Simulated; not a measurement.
# Offsets and T(E) for CdSe/CdS, part 3 of 4

Is the second crystal in CdSe/CdS a barrier for electrons, for holes, or both? The lead is CdSe wurtzite(0001) and the layer set into it CdS wurtzite(0001), on a common net of side 4.295 Å (-2.2 % and +2.3 % against typed lattice constants near PBE's). Layer spacings come from each crystal relaxed along the normal on that net, and the joins take bond lengths estimated from both crystals. The first steps treat the bulk crystals alone. r2SCAN has lattice constants of its own, so the true strain differs.

r2SCAN DFT, plane waves, PAW files (the session's first sound run).

So far. Step 5 (The bulk crystal and its band edges, strain 0.0226 …): The searched edges give 1.51 eV, as on the mesh.

## 7. T(E) of the stack, 24 atoms

Level of this step: r2SCAN DFT, plane waves, PAW files; ballistic transmission by layer matching, the first crystal as both leads.

System of this step: CdSe (16) / CdS (8). The cell holds 24 atoms: 8 Se, 12 Cd and 4 S. Cell: a = 4.295 Å, b = 4.295 Å, c = 41.710 Å, α = 90.0°, β = 90.0°, γ = 120.0°. Regions: 0: CdSe, 16 atoms (8 Se and 8 Cd); 1: CdS, 8 atoms (4 S and 4 Cd). The structure's axis is c.

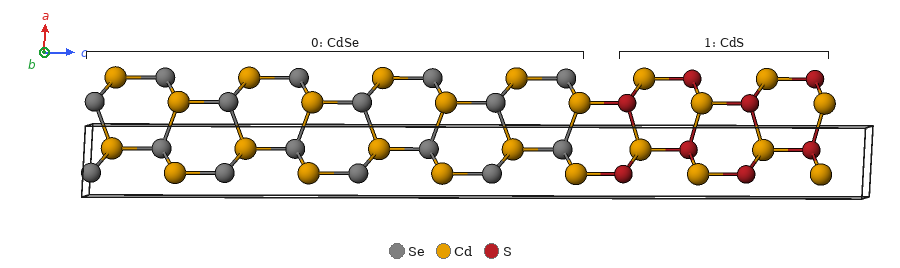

The cell of this step (selenium grey, cadmium orange, sulfur red). 2×1×1 cells are drawn.

A thicker layer on the same net, with the same lead.

The input, input.yaml:

```yaml
crystal:
  lattice:
    - [4.295, 0.0, 0.0]
    - [-2.1475, 3.7195791093, 0.0]
    - [0.0, 0.0, 41.709832358]
  atoms:
    - { symbol: Se, position: [0.3333333333, 0.6666666667, 0.0] }
    - { symbol: Cd, position: [0.6666666667, 0.3333333333, 0.0220197795] }
    - { symbol: Se, position: [0.6666666667, 0.3333333333, 0.0856584339] }
    - { symbol: Cd, position: [0.3333333333, 0.6666666667, 0.1076782134] }
    - { symbol: Se, position: [0.3333333333, 0.6666666667, 0.1713168679] }
    - { symbol: Cd, position: [0.6666666667, 0.3333333333, 0.1933366474] }
    - { symbol: Se, position: [0.6666666667, 0.3333333333, 0.2569753018] }
    - { symbol: Cd, position: [0.3333333333, 0.6666666667, 0.2789950813] }
    - { symbol: Se, position: [0.3333333333, 0.6666666667, 0.3426337358] }
    - { symbol: Cd, position: [0.6666666667, 0.3333333333, 0.3646535152] }
    - { symbol: Se, position: [0.6666666667, 0.3333333333, 0.4282921697] }
    - { symbol: Cd, position: [0.3333333333, 0.6666666667, 0.4503119492] }
    - { symbol: Se, position: [0.3333333333, 0.6666666667, 0.5139506036] }
    - { symbol: Cd, position: [0.6666666667, 0.3333333333, 0.5359703831] }
    - { symbol: Se, position: [0.6666666667, 0.3333333333, 0.5996090376] }
    - { symbol: Cd, position: [0.3333333333, 0.6666666667, 0.6216288171] }
    - { symbol: S, position: [0.3333333333, 0.6666666667, 0.6824159022] }
    - { symbol: Cd, position: [0.6666666667, 0.3333333333, 0.6995672441] }
    - { symbol: S, position: [0.6666666667, 0.3333333333, 0.7610990343] }
    - { symbol: Cd, position: [0.3333333333, 0.6666666667, 0.7782503762] }
    - { symbol: S, position: [0.3333333333, 0.6666666667, 0.8397821665] }
    - { symbol: Cd, position: [0.6666666667, 0.3333333333, 0.8569335084] }
    - { symbol: S, position: [0.6666666667, 0.3333333333, 0.9184652986] }
    - { symbol: Cd, position: [0.3333333333, 0.6666666667, 0.9356166405] }
kpoints:
  mp_grid: { grid: [8, 8, 1] }
scf:
  occupations: { method: fermi_dirac, width: 0.02585 }
  max_iter: 120
hamiltonian:
  xc: r2scan
output:
  eigenvalues: true
  dos: { projected: true, e_range: [-5, 7], de: 0.05 }
  transmission:
    leads: [[6, 10]]
    kpoints: [[0.0, 0.0]]
    e_range: [-2.04, 2.56]
    de: 0.06
  write_potential: true
  write_density: true
  volumetric_format: npy
  elf: true
checkpoint:
  write: b8.run
  compress: false
  write_wavefunctions: false
```

Launch:

```bash
> dft run input.yaml --threads 8 --pin off --max-ram 16384MiB --backend cpu --events-out ev --progress --plain --runs-dir out
```

Numbers of over 12 decimals in the logs are rounded to 6 here.

Log:

```text
[...]
Crystal: 24 atoms, lattice volume = 666.339 Å³
Basis set: ecut = 500 eV, 16947 PW (Γ), exchange–correlation on 128×128×1280 points (64 copies of the dense FFT grid, shifted against one another)
Bands: 236, of which v1, the nominal top of the filled ones, is band 196 counted from 1 (195 counted from 0)
Symmetry: 6 space group operations
[...]
k-points: 10 of 64 (time reversal used)
[...]
SCF iter   1: F=—  HF=-146684.895113 eV  |F-HF|=—  |Δ(HF+E_count)|=         —  Δρ=5.43e-3  dr2=1.34e-1  dr2_τ=1.84e-1  ethr=1.77e-3  ⟨swp⟩=6.0  Hψ=8321  notcnv=0  defer=38
[...]
SCF iter   8: F=-146685.004039 eV  HF=-146685.004039 eV  |F-HF|=7.68e-9  |Δ(HF+E_count)|=   1.59e-7  Δρ=1.54e-6  dr2=2.78e-8  dr2_τ=9.76e-10  ethr=2.55e-11  ⟨swp⟩=9.5  Hψ=10324  notcnv=0
SCF 1 converged in 8 iterations: F = -146685.004039 eV  dr2 = 2.78e-8
[...]
transmission: 10 of 57 steps passed
transmission: 26 of 57 steps passed
transmission: 42 of 57 steps passed
transmission: 57 of 57 steps passed
SCF converged after 8 iterations
Free energy (F): -146685.004039 eV
[...]
Internal energy: -146685.004039 eV  (E = F + TS)
E sigma→0 (E₀):  -146685.004039 eV
Fermi energy:    7.400476 eV
[...]
--- Band table (eV; the first three rows and the last of 10) ---
  k-point 0: bands = [... 192 lower, 6.7625, 6.7625, 6.9315, 6.9315, 7.8507, 8.3929, 8.4318, 9.0003, ... 36 higher]
  k-point 1: bands = [... 192 lower, 6.4994, 6.6124, 6.6366, 6.8127, 8.6177, 8.9824, 9.0551, 9.5240, ... 36 higher]
  k-point 2: bands = [... 192 lower, 6.1970, 6.3444, 6.3468, 6.5316, 9.5354, 9.7463, 9.8695, 10.0700, ... 36 higher]
  k-point 9: bands = [... 192 lower, 5.4660, 5.5144, 5.6839, 5.7513, 10.7810, 10.8026, 11.0176, 11.0394, ... 36 higher]
--- Transmission ---
  basis      : 163 plane waves across, 57 finite elements along
  points     : 1, as listed
[...]
channels       : 0.000000e0 a spin
[...]
slowest decay  : 0.0809 /Å at (0.0000, 0.0000)
  junction   : crystal 0 to crystal 0, 19.65 to 54.21 Å
    transmission   : 0.000000e0 a spin
[...]
```

It took 57 s on 8 threads of Arm Neoverse V2, shared host; peak memory 7.9 GiB; 7.3 min of CPU time.

The run converged, but its result is set aside: the leads' potential steps by 171 meV from one period to the next, far too much for a lead.

## 8. Aligning the bands

This step: Band offsets by the line-up of averaged potentials, r2SCAN DFT, plane waves, PAW files.

The middles of both crystals in the thickest stack are taken as bulk-like. The averaged potential there ties each bulk run's band edges to one scale.

The input, align.yaml:

```yaml
offset:
  left: { bulk: { run: CdSe.run }, window: [7.701, 17.189], period: 7.1456 }
  right: { bulk: { run: CdS.run }, window: [30.164, 36.728], period: 6.5637 }
  interface: { run: b8.run, axis: 3 }
```

Launch:

```bash
> dft align-bands align.yaml -- --threads 8 --pin off
```

Log:

```text
valence offset -0.482 eV, conduction offset -0.057 eV (right less left)
  left: levels by r2scan on the potential of r2scan; from 7.70 to 17.19 Å its average varies by 0.1930 eV and climbs by -0.1930; the bulk's density to 0.00 %
  right: levels by r2scan on the potential of r2scan; from 30.16 to 36.73 Å its average varies by 0.3084 eV and climbs by +0.3084; the bulk's density to 0.00 %
  line-up -0.7174 eV
  of the cell's run: the potential's macroscopic average varies by 0.1930 eV from 7.701 to 17.189 Å, more than 0.03 eV: the crystal is too thin there to have an interior, or the window reaches out of it, or the period is not the layers'; the potential's macroscopic average varies by 0.3084 eV from 30.164 to 36.728 Å, more than 0.03 eV: the crystal is too thin there to have an interior, or the window reaches out of it, or the period is not the layers'
```

It took 10 s on 8 threads.

This step gave:

* valence-band offset: -0.4818 eV
* conduction-band offset: -0.05676 eV
* line-up of the mean potentials: -0.7174 eV
* climb of the potential across the left window: -0.1930 eV
* climb of the potential across the right window: 0.3084 eV

The valence offset is -0.48 eV. The program warns that the averaged potential varies by up to 0.31 eV inside a window, over its limit of 0.03 eV, so these middles are not quite bulk-like. The climbs have opposite signs, a built-in field, so the offset depends on where the windows lie. By hand: the valence edge lies +0.381 eV from the mean potential in the first crystal and +0.617 eV in the second, and the means differ by -0.717 eV across the join, so the offset is (+0.617) − (+0.381) + (-0.717) = -0.482 eV.

## 9. The alignment as a diagram

This step: Band alignment, r2SCAN DFT, plane waves, PAW files.

No new run: the edges on one scale.

The band alignment (eV, zero at the valence edge of the left side):

```
               conduction bottom  valence top
CdSe (r2SCAN)               1.09         0.00
 CdS (r2SCAN)               1.03        -0.48
```

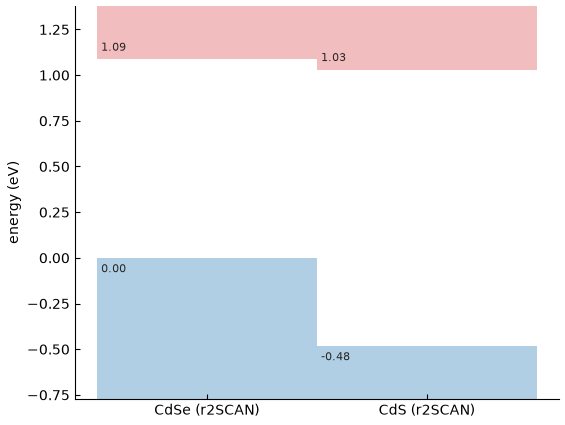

Band alignment. Shaded: valence and conduction bands.

## 10. Relaxation

This step: r2SCAN DFT, plane waves, PAW files.

The stack is relaxed at a fixed cell, since the spacings at the joins were only estimated. The total length stays as laid. The atoms in the middle of the lead are held.

input.yaml: that of step 7 with these lines changed.

```diff
@@ -33,3 +33,3 @@
 scf:
-  occupations: { method: fermi_dirac, width: 0.02585 }
+  occupations: { method: fixed }
   max_iter: 120
@@ -38,16 +38,7 @@
 output:
-  eigenvalues: true
-  dos: { projected: true, e_range: [-5, 7], de: 0.05 }
-  transmission:
-    leads: [[6, 10]]
-    kpoints: [[0.0, 0.0]]
-    e_range: [-2.04, 2.56]
-    de: 0.06
-  write_potential: true
-  write_density: true
-  volumetric_format: npy
-  elf: true
-checkpoint:
-  write: b8.run
-  compress: false
-  write_wavefunctions: false
+  eigenvalues: false
+  forces: true
+relax:
+  f_tol: 0.03
+  max_steps: 40
+  constraints: [{ sites: [4, 5, 6, 7, 8, 9, 10, 11] }]
```

Launch:

```bash
> dft run input.yaml --threads 8 --pin off --max-ram 16384MiB --backend cpu --events-out ev --progress --plain --runs-dir out
```

Log:

```text
settings of this run that can trade accuracy for cost: output.eigenvalues: false. Do not mix this run's numbers with those of runs without the same settings; the input reference describes each key
[...]
Crystal: 24 atoms, lattice volume = 666.339 Å³
Basis set: ecut = 500 eV, 16947 PW (Γ), exchange–correlation on 128×128×1280 points (64 copies of the dense FFT grid, shifted against one another)
Bands: 236, of which v1, the nominal top of the filled ones, is band 196 counted from 1 (195 counted from 0)
Symmetry: 6 space group operations
[...]
k-points: 10 of 64 (time reversal used)
[...]
SCF iter   1: F=—  HF=-146684.894666 eV  |F-HF|=—  |Δ(HF+E_count)|=         —  Δρ=5.42e-3  dr2=1.33e-1  dr2_τ=1.83e-1  ethr=1.77e-3  ⟨swp⟩=5.0  Hψ=6587  notcnv=0  defer=372
[...]
SCF iter   6: F=-146685.004038 eV  HF=-146685.004038 eV  |F-HF|=4.57e-7  |Δ(HF+E_count)|=   3.39e-5  Δρ=2.18e-5  dr2=2.97e-6  dr2_τ=1.24e-7  ethr=5.74e-9  ⟨swp⟩=4.0  Hψ=5712  notcnv=0
SCF 1 converged in 6 iterations: F = -146685.004038 eV  dr2 = 2.97e-6
[...]
relax step   1: F+E_penalty+E_count = -146685.00403805 eV  Δ(F+E_penalty+E_count) = +0.000e0 eV  max|allowed force component| = 1.223e-1 eV/Å  Δτ_max = 0.0000 Å  (6 SCF iters, dr2 threshold 2.25e-5 eV, accepted)
[...]
SCF iter   7: F=-146685.007770 eV  HF=-146685.007770 eV  |F-HF|=5.66e-8  |Δ(HF+E_count)|=   6.22e-8  Δρ=3.55e-6  dr2=1.15e-7  dr2_τ=5.40e-9  ethr=2.38e-10  ⟨swp⟩=4.0  Hψ=6483  notcnv=0
SCF 2 converged in 7 iterations: F = -146685.007770 eV  dr2 = 1.15e-7
relax step   2: F+E_penalty+E_count = -146685.00777037 eV  Δ(F+E_penalty+E_count) = -3.732e-3 eV  max|allowed force component| = 7.022e-2 eV/Å  Δτ_max = 0.0368 Å  (7 SCF iters, dr2 threshold 9.35e-7 eV, accepted)
SCF iter   1: F=—  HF=-146684.989315 eV  |F-HF|=—  |Δ(HF+E_count)|=         —  Δρ=5.24e-4  dr2=1.87e-3  dr2_τ=3.75e-2  ethr=5.46e-6  ⟨swp⟩=4.9  Hψ=4743  notcnv=0  defer=380
[...]
SCF iter   7: F=-146685.008672 eV  HF=-146685.008672 eV  |F-HF|=5.82e-9  |Δ(HF+E_count)|=   1.02e-8  Δρ=9.88e-7  dr2=1.33e-8  dr2_τ=2.73e-10  ethr=2.55e-11  ⟨swp⟩=4.0  Hψ=7180  notcnv=0
SCF 3 converged in 7 iterations: F = -146685.008672 eV  dr2 = 1.33e-8
relax step   3: F+E_penalty+E_count = -146685.00867201 eV  Δ(F+E_penalty+E_count) = -9.016e-4 eV  max|allowed force component| = 5.388e-3 eV/Å  Δτ_max = 0.0110 Å  (7 SCF iters, accepted)
[...]
SCF iter   2: F=-146685.008672 eV  HF=-146685.008672 eV  |F-HF|=2.91e-10  |Δ(HF+E_count)|=  7.86e-10  Δρ=5.41e-7  dr2=3.14e-9  dr2_τ=8.98e-11  ethr=3.39e-12  ⟨swp⟩=3.0  Hψ=5072  notcnv=0
SCF 4 converged in 2 iterations: F = -146685.008672 eV  dr2 = 3.14e-9
SCF converged after 2 iterations
Free energy (F): -146685.008672 eV
[...]
Internal energy: -146685.008672 eV  (E = F + TS)
E sigma→0 (E₀):  -146685.008672 eV
Fermi energy:    6.857309 eV
[...]
--- Forces (eV/Å), atoms counted from 1 ---
  atom   1  Se    -0.00000000     0.00000000    -0.00385130
  atom   2  Cd     0.00000000    -0.00000000     0.00372558
  atom   3  Se     0.00000000    -0.00000000    -0.00404216
  atom   4  Cd    -0.00000000     0.00000000     0.00450459
  atom   5  Se    -0.00000000     0.00000000     0.02119364
  atom   6  Cd     0.00000000    -0.00000000    -0.04028473
  atom   7  Se     0.00000000    -0.00000000     0.04009520
  atom   8  Cd    -0.00000000     0.00000000    -0.04010665
  atom   9  Se    -0.00000000     0.00000000     0.04000244
  atom  10  Cd     0.00000000    -0.00000000    -0.04005724
  atom  11  Se     0.00000000    -0.00000000     0.04113520
  atom  12  Cd    -0.00000000     0.00000000    -0.02614770
  atom  13  Se    -0.00000000     0.00000000    -0.00244901
  atom  14  Cd     0.00000000    -0.00000000     0.00456613
  atom  15  Se     0.00000000    -0.00000000    -0.00287906
  atom  16  Cd    -0.00000000     0.00000000     0.00409821
  atom  17  S     -0.00000000     0.00000000    -0.00441528
  atom  18  Cd     0.00000000    -0.00000000     0.00173793
  atom  19  S      0.00000000    -0.00000000    -0.00183392
  atom  20  Cd    -0.00000000     0.00000000     0.00226271
  atom  21  S     -0.00000000     0.00000000    -0.00281756
  atom  22  Cd     0.00000000    -0.00000000     0.00256729
  atom  23  S      0.00000000    -0.00000000     0.00539339
  atom  24  Cd    -0.00000000     0.00000000    -0.00239553
  max |Σ_I F_I| component: 2.17e-6 eV/Å
--- Relaxed structure (3 steps of the walk, 3 accepted, 0 SCFs on fresh bases) ---
  F+E_penalty+E_count = -146685.00867201 eV   max|allowed force component| = 5.388e-3 eV/Å
  atoms:
    - { symbol: Se, position: [0.333333, 0.666667, 0.000232416] }
    - { symbol: Cd, position: [0.666667, 0.333333, 0.022001] }
    - { symbol: Se, position: [0.666667, 0.333333, 0.085758] }
    - { symbol: Cd, position: [0.333333, 0.666667, 0.107566] }
    - { symbol: Se, position: [0.333333, 0.666667, 0.171317] }
    - { symbol: Cd, position: [0.666667, 0.333333, 0.193337] }
    - { symbol: Se, position: [0.666667, 0.333333, 0.256975] }
    - { symbol: Cd, position: [0.333333, 0.666667, 0.278995] }
    - { symbol: Se, position: [0.333333, 0.666667, 0.342634] }
    - { symbol: Cd, position: [0.666667, 0.333333, 0.364654] }
    - { symbol: Se, position: [0.666667, 0.333333, 0.428292] }
    - { symbol: Cd, position: [0.333333, 0.666667, 0.4503119492] }
    - { symbol: Se, position: [0.333333, 0.666667, 0.514025] }
    - { symbol: Cd, position: [0.666667, 0.333333, 0.535819] }
    - { symbol: Se, position: [0.666667, 0.333333, 0.599559] }
    - { symbol: Cd, position: [0.333333, 0.666667, 0.621404] }
    - { symbol: S, position: [0.333333, 0.666667, 0.682540] }
    - { symbol: Cd, position: [0.666667, 0.333333, 0.700117] }
    - { symbol: S, position: [0.666667, 0.333333, 0.761322] }
    - { symbol: Cd, position: [0.333333, 0.666667, 0.778835] }
    - { symbol: S, position: [0.333333, 0.666667, 0.840051] }
    - { symbol: Cd, position: [0.666667, 0.333333, 0.857561] }
    - { symbol: S, position: [0.666667, 0.333333, 0.918778] }
    - { symbol: Cd, position: [0.333333, 0.666667, 0.936352] }
[...]
```

Wall time 1.7 min (8 threads); peak memory 7.4 GiB; 14 min of CPU time.

Relaxation path:

```csv
step,energy less that of the first step (eV),largest force component (eV/Å)
1,0.0000,0.1223
2,-0.0037,0.0702
3,-0.0046,0.0054
```

Forces are held to the 6 operations that the run works with; a distortion that breaks them can't arise in this run.

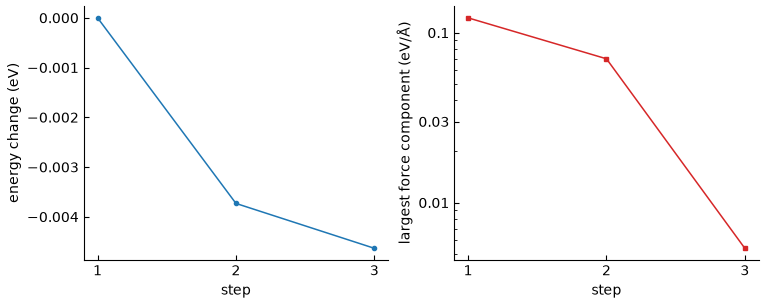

Energy and largest force along the relaxation.

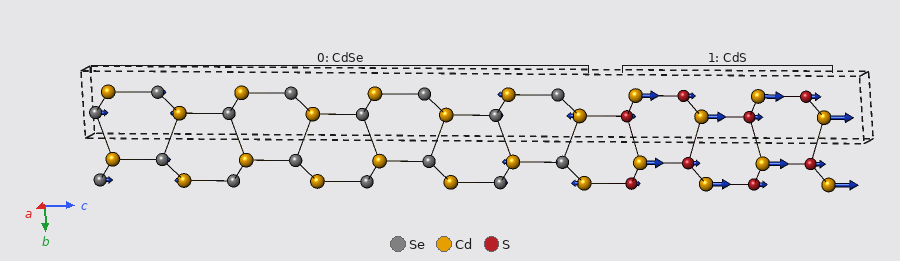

Displacements in the relaxation, exaggerated; the longest in the cell stands for 0.03 Å. 1×2×1 cells are drawn.

The atoms that moved most (Å):

```
atom     dx     dy      dz  length
Cd24  0.000  0.000   0.031   0.031
Cd22  0.000  0.000   0.026   0.026
Cd20  0.000  0.000   0.024   0.024
Cd18  0.000  0.000   0.023   0.023
 S23  0.000  0.000   0.013   0.013
 S21  0.000  0.000   0.011   0.011
 Se1  0.000  0.000   0.010   0.010
Cd16  0.000  0.000  -0.009   0.009
```

Final coordinates:

```cif
data_structure
_symmetry_space_group_name_H-M 'P 1'
_symmetry_Int_Tables_number 1
_cell_length_a 4.2950
_cell_length_b 4.2950
_cell_length_c 41.7098
_cell_angle_alpha 90.000
_cell_angle_beta 90.000
_cell_angle_gamma 120.000
_cell_volume 666.34
loop_
_atom_site_label
_atom_site_type_symbol
_atom_site_fract_x
_atom_site_fract_y
_atom_site_fract_z
_atom_site_occupancy
Se1 Se 0.33333 0.66667 0.00023 1
Cd2 Cd 0.66667 0.33333 0.02200 1
Se3 Se 0.66667 0.33333 0.08576 1
Cd4 Cd 0.33333 0.66667 0.10757 1
Se5 Se 0.33333 0.66667 0.17132 1
Cd6 Cd 0.66667 0.33333 0.19334 1
Se7 Se 0.66667 0.33333 0.25698 1
Cd8 Cd 0.33333 0.66667 0.27900 1
Se9 Se 0.33333 0.66667 0.34263 1
Cd10 Cd 0.66667 0.33333 0.36465 1
Se11 Se 0.66667 0.33333 0.42829 1
Cd12 Cd 0.33333 0.66667 0.45031 1
Se13 Se 0.33333 0.66667 0.51402 1
Cd14 Cd 0.66667 0.33333 0.53582 1
Se15 Se 0.66667 0.33333 0.59956 1
Cd16 Cd 0.33333 0.66667 0.62140 1
S17 S 0.33333 0.66667 0.68254 1
Cd18 Cd 0.66667 0.33333 0.70012 1
S19 S 0.66667 0.33333 0.76132 1
Cd20 Cd 0.33333 0.66667 0.77883 1
S21 S 0.33333 0.66667 0.84005 1
Cd22 Cd 0.66667 0.33333 0.85756 1
S23 S 0.66667 0.33333 0.91878 1
Cd24 Cd 0.33333 0.66667 0.93635 1
```

Numbers from this step:

```yaml
free_energy: -146685.0087 eV
fermi_energy: 6.857 eV
```

The largest force component on a free atom ends at 0.0054 eV/Å.

(Part 3 of 4 ends here.)

[Logs are printed without paths, hosts, clocks, repeated set-up lines and the standing remarks that a program may print on its own settings, such as how far it seeks lower states.]

[Hosts, paths, dates, database ids (printed as entryN), source tags and the programs' standing remarks are cut or masked in the printed files.]
